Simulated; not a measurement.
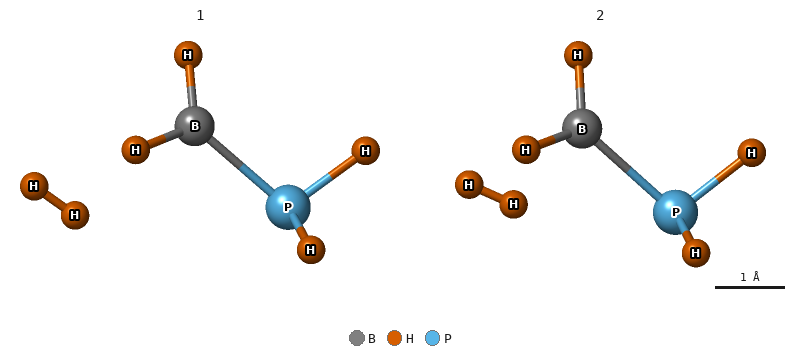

Two geometries of BPH₆, drawn at one scale. One is the start of a relaxation, the other its converged end. Style: ball-and-stick. Shown at a tilt.

Computed with an electronic-structure code, RKS B3LYP-D4/def2-SVP. Settings: no spin polarisation; force threshold 0.03 eV/Å; at most 50 steps.

Which of the two is the end point?

Answer. Structure 1 is the relaxed one. The run was meant to prepare an end point of a later path (reaction) calculation, from a guessed geometry; whether the relaxed structure still is that end point isn't judged here. Over 6 accepted moves (7 points after the start) the energy falls by 15.7 kJ/mol. The largest force component goes from 1.9 to 0.02 eV/Å. The line search rejected the trial step at point 6 of the run, counted from 0. The atom that moves furthest after the best rigid fit is an H atom (0.73 Å). By element the largest moves are H 0.73 Å, P 0.28 Å, B 0.24 Å. Near-neighbour distances that change, for instance: H–H 0.718 → 0.761 Å, B–P 1.904 → 1.870 Å. Among the angles between lasting bonds that change: B–P–H 100.6° → 104.3°, H–P–H 98.0° → 100.3°. Cost: 13 s on 1 thread of Arm Neoverse V1 (shared host), peak memory 0.11 GiB.

Limits of the set-up: the start holds two separate molecules, 2.2 Å apart at their closest, whose relative position is a soft coordinate.
